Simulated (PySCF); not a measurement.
# C4H6NO (SMILES [CH2]/C(C=O)=N\C) (doublet): what the fields show

Input file:

```
{"job": {"kind": "epr", "basis": "pcH-1"}, "charge": 0, "multiplicity": 2}
C     -0.618256     1.040832     0.786984
C     -0.529304    -0.128523     0.059509
C     -1.763675    -0.959995    -0.055445
O     -2.768488    -0.792780     0.578931
N      0.484294    -0.589817    -0.641104
C      1.788643    -0.063881    -0.505770
H      0.172372     1.769109     0.811694
H     -1.552163     1.288479     1.259620
H     -1.656960    -1.771224    -0.796087
H      2.495650    -0.876510    -0.684855
H      1.951236     0.674760    -1.299914
H      1.997849     0.408865     0.460410
```

Command:

```sh
OMP_NUM_THREADS=1 python probes_run.py task.json out
```

Geometry: GFN2-xTB.

Theory: UKS B3LYP, pcH-1 on C H N O, non-relativistic, mean-field spin-orbit, GIAO in PySCF.

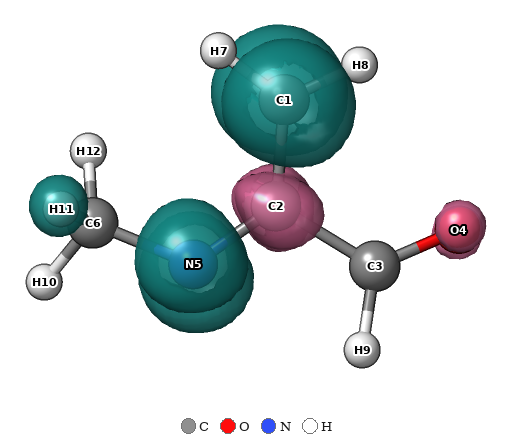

Figure 1. Isosurfaces of the spin density (α minus β) at +0.03 (teal) and −0.03 e/Å³ (pink), seen at a tilt.

> Describe the spin distribution.

The unpaired spin (1 electron) lies mostly on C1 (about 0.5) and N5 (about 0.4), in electrons by Hirshfeld's partition.

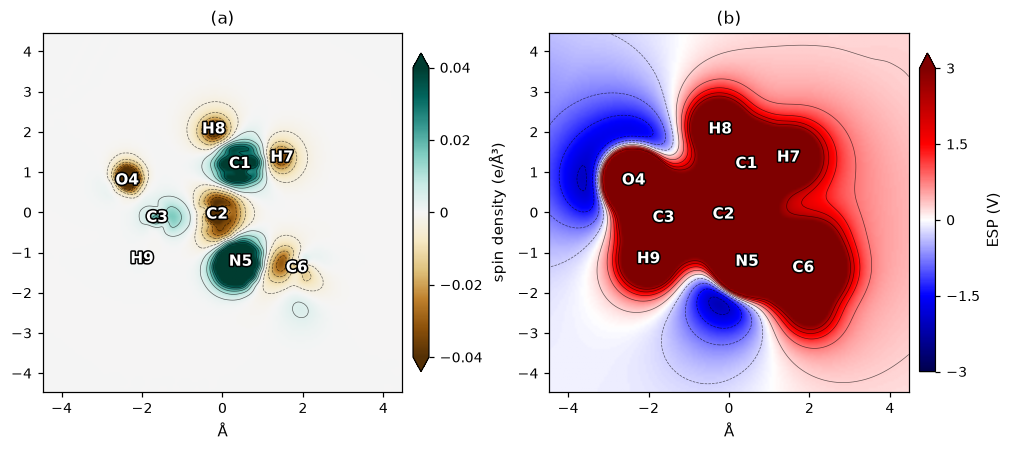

Figure 2. (a) spin density; (b) electrostatic potential on the plane of atoms C1, C2 and C3.

> Interpret the plot.

- Atoms in the plane: C, O, N and H.
- In this plane, outside the dense part of the molecule, the potential is most negative (−2.1 V) near N5.

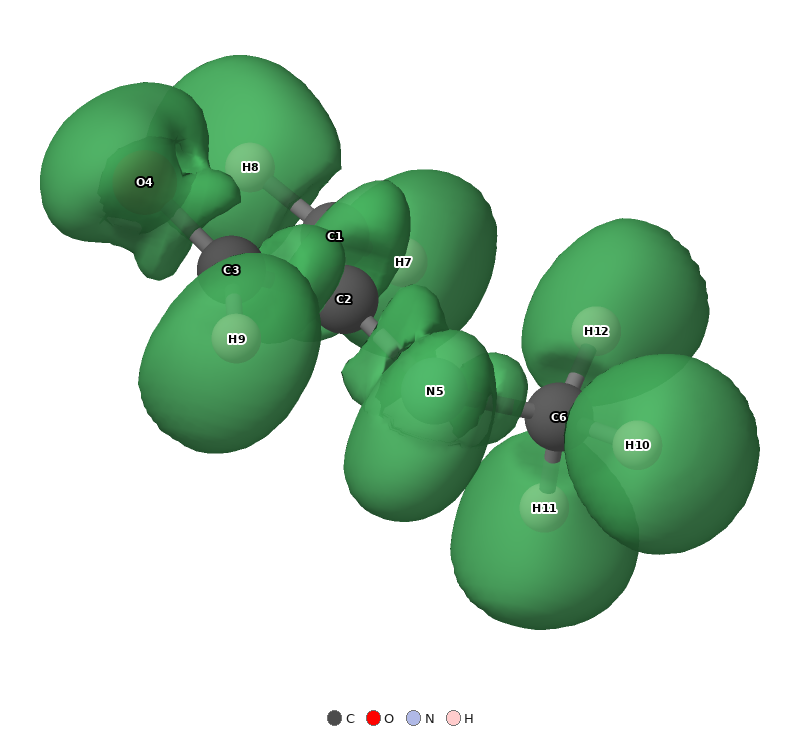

Figure 3. Isosurface of the ELF at 0.75 (green), seen at an oblique angle. Only the valence region is drawn (cores and ρ < 0.01 e/Å³ removed).

> Identify the bonds, lone pairs and shells in this picture.

The surface consists of two regions between bonded C–C atoms (shared pairs), six regions around hydrogen nuclei, one region on N in which the atom's valence shell and bonds are merged and one region on O in which the atom's valence shell and bonds are merged. Along the contacts the grid gives the following. C–O (1.20 Å): the ELF peaks at about 0.85 between the atoms; a multiple bond. C–N (1.32 Å): the ELF peaks at about 0.90 between the atoms (localised, covalent bonding).

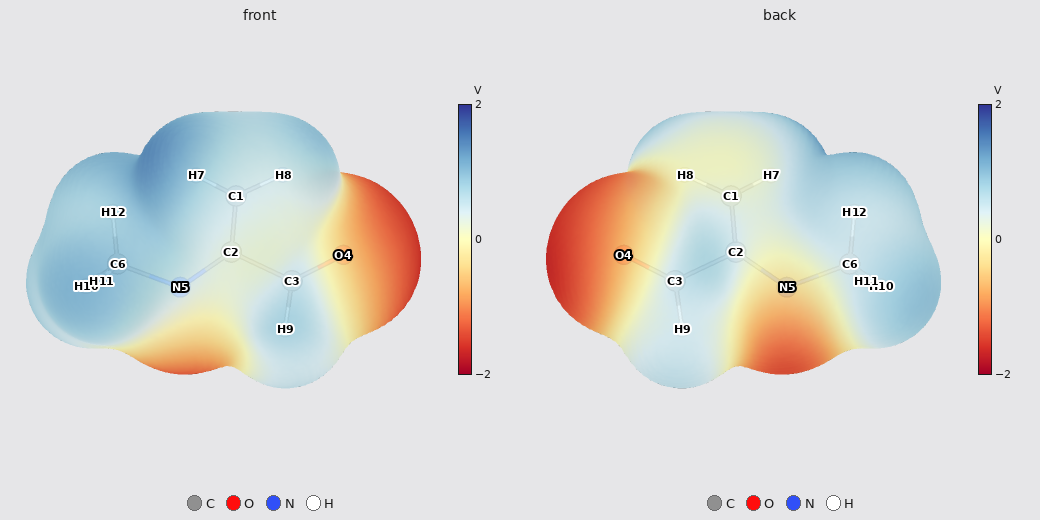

Figure 4. The electrostatic potential painted on the density surface at 0.002 e/bohr³, seen from the front and from behind; red is negative and blue positive.

> Describe the electrostatic potential map.

The most negative region (about −1.6 V) lies over O4, the most positive (about +1.4 V) over H7. O4 is a likely acceptor of a hydrogen bond.

Run time: the PySCF run behind this (12 atoms in its input) needed 38 s of wall time on one thread of Arm Neoverse V1, with a peak memory of 0.72 GiB. The host was shared with other jobs.
